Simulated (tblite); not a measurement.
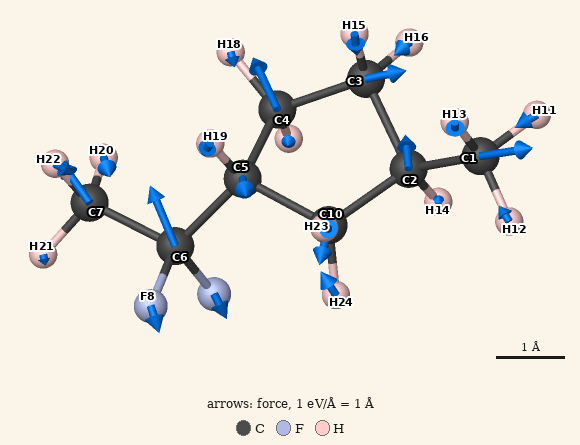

Starting geometry of C8H14F2 with the computed forces as blue arrows. A ball-and-stick model, seen at a tilt.

Method: GFN2-xTB geometry optimisation, gas phase (tblite 0.8.0). 

Q: What follows when this structure is relaxed?

A: It isn't relaxed: the largest force vector, on a C atom, is 1.12 eV/Å. The final displacements follow the starting forces only in part (cosine between the two patterns 0.51). An H atom moves most after the best rigid fit: 0.056 Å. By element the largest moves are H 0.056 Å, F 0.037 Å, C 0.027 Å. Among the contacts that change: C–C 1.512 → 1.533 Å, C–C 1.526 → 1.541 Å, C–H 1.106 → 1.092 Å, C–F 1.356 → 1.369 Å. Among the angles between lasting bonds that change: F–C–F 107.1° → 104.1°, C–C–H 107.2° → 109.9°, C–C–H 111.9° → 109.6°. Over 28 geometry steps the energy falls by 2.09 kcal/mol.

Timing: the GFN2-xTB geometry optimisation behind this (24 atoms in its input) took 0.71 s (wall time) on one thread of Intel Xeon at 2.5 GHz, with a peak memory of 0.18 GiB. The host was shared, so the time is rough.
